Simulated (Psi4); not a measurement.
# MP3/6-311G(d) (density fitting, density fitting for correlation) run of [CH5N2]+ (SMILES NC=[NH2+])

Aim: the vertical singlet–triplet gap of [CH5N2]+ at MP3/6-311G* (density fitting, density fitting for correlation), from 2 runs. 

The calculation is run with Psi4 1.11.

3 further runs of the same task are left out: 3 set aside as unsound or not needed.

## Step 1: The molecule

[CH5N2]+ has 8 atoms, charge +1, and is taken as a singlet. SMILES: `NC=[NH2+]`. The coordinates come from a GFN2-xTB relaxation. This is one conformer, not always the lowest.

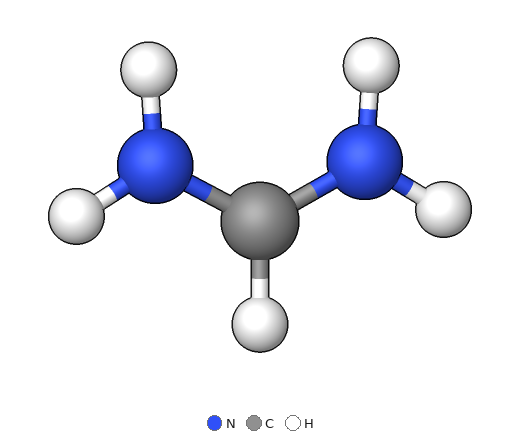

The structure, seen from a chosen angle (nitrogen blue, carbon grey, hydrogen white).

## Step 2: A single-point energy at MP3/6-311G(d) (density fitting, density fitting for correlation)

Contents of ch5n2.py:

```python
import psi4

psi4.set_memory(1600000000)
psi4.set_num_threads(1)
psi4.core.set_output_file('ch5n2.out', False)

molecule = psi4.geometry("""
1 1
N
C 1 1.302511
N 2 1.302504 1 124.52352
H 1 1.01378 2 121.79219 3 0.00161
H 1 1.010876 4 116.86561 2 -179.99086
H 2 1.086894 3 117.7349 1 -179.99321
H 3 1.010861 2 121.37134 6 -0.00737
H 3 1.013846 7 116.85248 2 179.99382
""")

psi4.set_options({
    'basis': '6-311G*',
    'scf_type': 'df',
    'freeze_core': True,
    'mp_type': 'df',
})

result, w = psi4.energy('mp3', return_wfn=True)
print('E =', round(result, 9))
```

Launch:

```
$ python ch5n2.py
```

ch5n2.out:

```text
[...]
  Running in c1 symmetry.
[...]
  Nuclear repulsion =   80.055473158975630
[...]
  Multiplicity = 1
[...]
  Nalpha       = 12
  Nbeta        = 12
[...]
    Number of basis functions: 69
[...]
   @DF-RHF iter   1:  -149.42201966526292   -1.08329e-01   5.46026e-03 ADIIS/DIIS
[...]
   @DF-RHF iter  10:  -149.49712260837316   -9.29390e-12   8.67639e-09 DIIS
[...]
    Orbital Energies [Eh]
    ---------------------
    Doubly Occupied:
       1A    -15.829935     2A    -15.829904     3A    -11.594568
       4A     -1.544415     5A     -1.431744     6A     -1.120001
       7A     -1.015633     8A     -0.978468     9A     -0.899907
      10A     -0.833142    11A     -0.799893    12A     -0.645972
[...]
  @DF-RHF Final Energy:  -149.49712260837316
   => Energetics <=
    Nuclear Repulsion Energy =             80.0554731589756301
    One-Electron Energy =                -354.0580301108231538
    Two-Electron Energy =                 124.5054343434743487
    Total Energy =                       -149.4971226083731608
[...]
 Multipole Moments:
 ------------------------------------------------------------------------------------
     Multipole            Electronic (a.u.)      Nuclear  (a.u.)        Total (a.u.)
 ------------------------------------------------------------------------------------
 L = 1.  Multiply by 2.5417464519 to convert [e a0] to [Debye]
 Dipole X            :         -0.0000629            0.0000567           -0.0000062
 Dipole Y            :          0.1505724           -0.1466749            0.0038975
 Dipole Z            :          0.0791969           -0.0770980            0.0020989
 Magnitude           :                                                    0.0044267
[...]
	DF-MP2 Total Energy (a.u.)         :  -149.95978816517911
[...]
	DF-MP3 Total Energy (a.u.)         :  -149.97803903518965
[...]
```

Standard output:

```text
E = -149.978039035
```

Wall time 2.5 s (1 thread of Intel Xeon 6975P-C (Granite Rapids), shared host); peak memory 0.23 GiB.

## Step 3: The triplet

Contents of job.py:

```python
import psi4

psi4.set_memory(1600000000)
psi4.set_num_threads(1)
psi4.core.set_output_file('output.dat', False)

molecule = psi4.geometry("""
1 3
N
C 1 1.302511
N 2 1.302504 1 124.52352
H 1 1.01378 2 121.79219 3 0.00161
H 1 1.010876 4 116.86561 2 -179.99086
H 2 1.086894 3 117.7349 1 -179.99321
H 3 1.010861 2 121.37134 6 -0.00737
H 3 1.013846 7 116.85248 2 179.99382
units angstrom
""")

psi4.set_options({
    'reference': 'uhf',
    'scf_type': 'df',
    'freeze_core': True,
    'mp_type': 'df',
})

E, wfn = psi4.energy("mp3/6-311G*", molecule=molecule, return_wfn=True)
print(f'total energy {E:.8f} hartree = {E * 27.211386:.5f} eV')
for k, v in sorted(psi4.core.scalar_variables().items()):
    print(f'{k:45s} {v:18.10f}')
```

Launch:

```
$ python job.py
```

output.dat:

```text
[...]
  Running in c1 symmetry.
[...]
  Nuclear repulsion =   80.055473158975630
[...]
  Multiplicity = 3
[...]
  Nalpha       = 13
  Nbeta        = 11
[...]
    Number of basis functions: 69
[...]
   @DF-UHF iter   1:  -149.24059064873433    7.30999e-02   4.77757e-03 ADIIS/DIIS
[...]
   @DF-UHF iter  14:  -149.31452770164344   -4.06430e-12   8.69143e-09 DIIS
[...]
   @S^2 Observed:                2.031162736E+00
[...]
    Orbital Energies [Eh]
    ---------------------
    Alpha Occupied:
       1A    -15.888713     2A    -15.888693     3A    -11.452193
       4A     -1.581089     5A     -1.491700     6A     -1.145151
       7A     -1.030439     8A     -0.998559     9A     -0.935188
      10A     -0.905284    11A     -0.803221    12A     -0.798126
      13A     -0.449697
    Alpha Virtual:
      14A     -0.062999    15A     -0.024872    16A     -0.020877
      17A      0.036947    18A      0.060278    19A      0.207776
      20A      0.212561    21A      0.263628    22A      0.315560
      23A      0.337675    24A      0.364797    25A      0.438828
[...]
  @DF-UHF Final Energy:  -149.31452770164344
   => Energetics <=
    Nuclear Repulsion Energy =             80.0554731589756301
    One-Electron Energy =                -353.9310260084035349
    Two-Electron Energy =                 124.5610251477844486
    Total Energy =                       -149.3145277016434420
  UHF NO Occupations:
  HONO-2 :   11  A 1.9924533
  HONO-1 :   12  A 1.0000000
[...]
 Multipole Moments:
 ------------------------------------------------------------------------------------
     Multipole            Electronic (a.u.)      Nuclear  (a.u.)        Total (a.u.)
 ------------------------------------------------------------------------------------
 L = 1.  Multiply by 2.5417464519 to convert [e a0] to [Debye]
 Dipole X            :         -0.0000191            0.0000567            0.0000376
 Dipole Y            :         -0.4781732           -0.1466749           -0.6248481
 Dipole Z            :         -0.2513565           -0.0770980           -0.3284544
 Magnitude           :                                                    0.7059160
[...]
	DF-SCS-MP2 Total Energy (a.u.)     :  -149.73946708255912
	DF-SOS-MP2 Total Energy (a.u.)     :  -149.73469648929461
	DF-SCS(N)-MP2 Total Energy (a.u.)  :  -149.51036960321835
[...]
	DF-MP2 Total Energy (a.u.)         :  -149.74900826908814
[...]
	DF-MP3 Total Energy (a.u.)         :  -149.77412558097777
[...]
```

Run time: 2.5 s. Hardware: 1 thread of Intel Xeon 6975P-C (Granite Rapids), shared host; peak memory 0.24 GiB.

## Step 4: Outcome

Level: MP3/6-311G* (density fitting, density fitting for correlation), 3 core orbitals frozen.

| quantity | value |
| --- | --- |
| singlet: total energy | -149.97804 Eh |
| singlet: HOMO energy (Hartree–Fock orbitals) | -17.58 eV |
| singlet: LUMO energy (Hartree–Fock orbitals) | -1.57 eV |
| singlet: HOMO–LUMO gap (Hartree–Fock orbitals) | 16.00 eV |
| singlet: correlation energy (3 core orbitals frozen) | -480.9 mEh |
| triplet: total energy | -149.77413 Eh |
| triplet: HOMO energy (Hartree–Fock orbitals) (highest over α and β) | -12.24 eV |
| triplet: LUMO energy (Hartree–Fock orbitals) (lowest over α and β) | -6.21 eV |
| triplet: correlation energy (3 core orbitals frozen) | -459.6 mEh |
| triplet: ⟨S²⟩ of the reference determinant | 2.031 |
| vertical energy of the triplet above the singlet | 5.549 eV |

At this shape the triplet lies 5.55 eV (535 kJ/mol) above the singlet.
